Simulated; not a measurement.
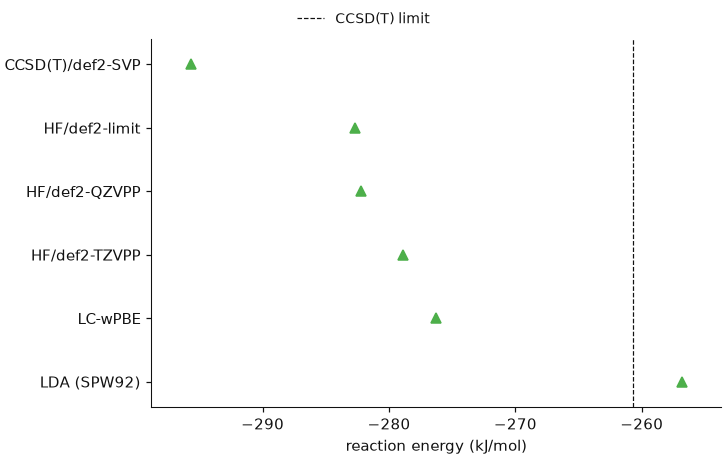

Electronic reaction energy of C₂H₇OY ([CH3][Y]([CH3])[OH]) + HF (F) → CH₄FOY ([CH3][Y]([OH])[F]) + CH₄ (C) (SMILES in brackets) at several levels (functionals in def2-TZVPP unless a basis is named), isolated molecules at PBE0-D4 triple-zeta geometries, minima by their frequencies, no zero-point or thermal terms. The line is frozen-core CCSD(T) at the basis limit (MP2 extrapolated from triple and quadruple zeta, plus CCSD(T) less MP2 in a smaller set). The distance of CCSD(T)/def2-SVP to the limit includes basis error. Core potentials past Kr.

Q: Which level comes closest to the line (CCSD(T) limit), and which misses most?

A: Closest LDA (SPW92) (−256.8 kJ/mol), against −260.7 kJ/mol; farthest CCSD(T)/def2-SVP (−295.7 kJ/mol).

Q: What range do the values span, the line included?

A: From −295.7 kJ/mol (CCSD(T)/def2-SVP) to −256.8 kJ/mol (LDA (SPW92)).

Note: outer-core shells are correlated without core-valence functions, which makes the correlated values less sure.
